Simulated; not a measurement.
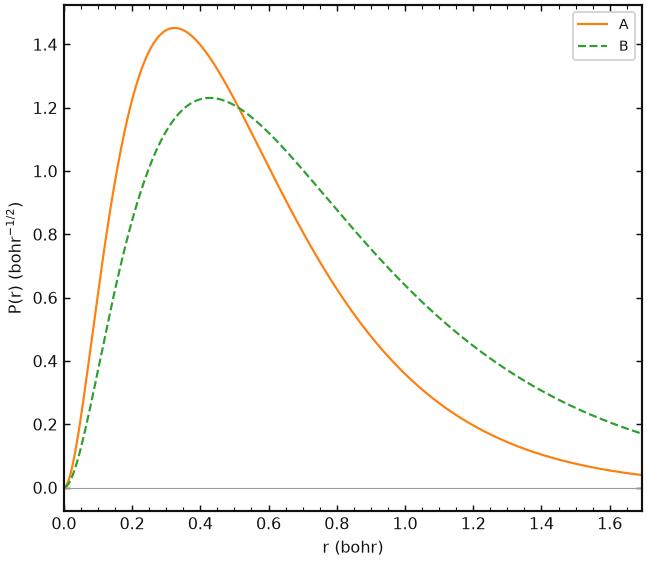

Two nuclei with the same 12 electrons, [Ne] 3s2, were computed: Al⁺; S⁴⁺. Method: scalar-relativistic Kohn-Sham, exchange-only LDA, spin-unpolarised, spherical densities, finite nucleus; computed with the in-house radial solver.

The plot shows P(r) = r R(r) of the 2p orbital in both runs (large components where relativistic).

> Assign A and B.

A is S⁴⁺ (⟨r⟩ = 0.441 bohr, eigenvalue −213.9 eV); B is Al⁺ (⟨r⟩ = 0.605 bohr, eigenvalue −76.3 eV). The larger nuclear charge pulls the orbital in.

Of two timed runs behind this, the shorter took 1.1 s of wall time and the longer 1.6 s, on one thread (processor not recorded).
